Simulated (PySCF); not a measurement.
```xyz
11
charge 0, multiplicity 1
B     1.9963   -0.6203   -0.4058
C     0.5577   -0.2573   -0.1124
O    -0.3978   -1.2388    0.0357
C    -1.5673   -0.6690    0.2849
C    -1.4684    0.6984    0.3165
C    -0.1014    0.9568    0.0623
Cl    0.6079    2.5037   -0.0158
H     2.8067    0.2637   -0.5247
H     2.3144   -1.7783   -0.5137
H    -2.4155   -1.3370    0.4252
H    -2.2589    1.4216    0.4974
```

Describe the molecule in this file.

Formula C₄H₄BClO. As SMILES it reads `Bc1occc1Cl`. Independent rings (smallest set): 1 of 5 members, 1 of them aromatic. Among its groups: C–Cl bond, B–H bond. The point group is Cs. All atoms lie on one plane. Coordination: 1 B trigonal planar; 4 C trigonal planar; 1 O bent.

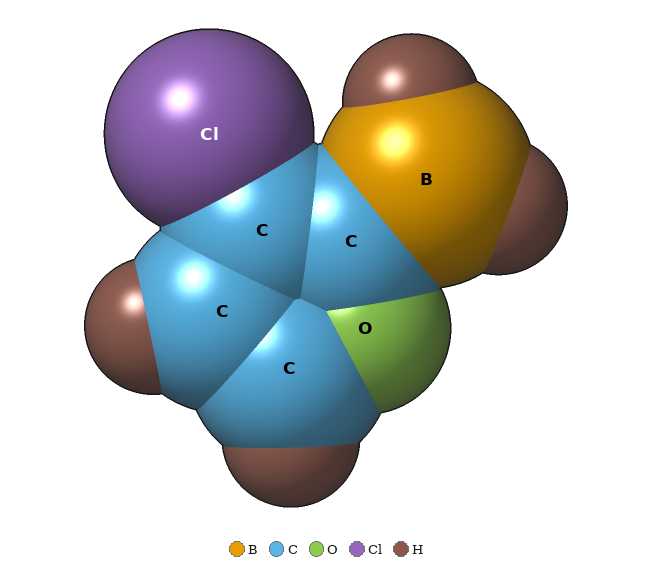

The picture comes from a calculation with PySCF.

Time and hardware: the PySCF run behind this (11 atoms in its input) took 66 s of wall time on one thread of Arm Neoverse V1, with a peak memory of 0.7 GiB. The host was shared, so the time is rough.
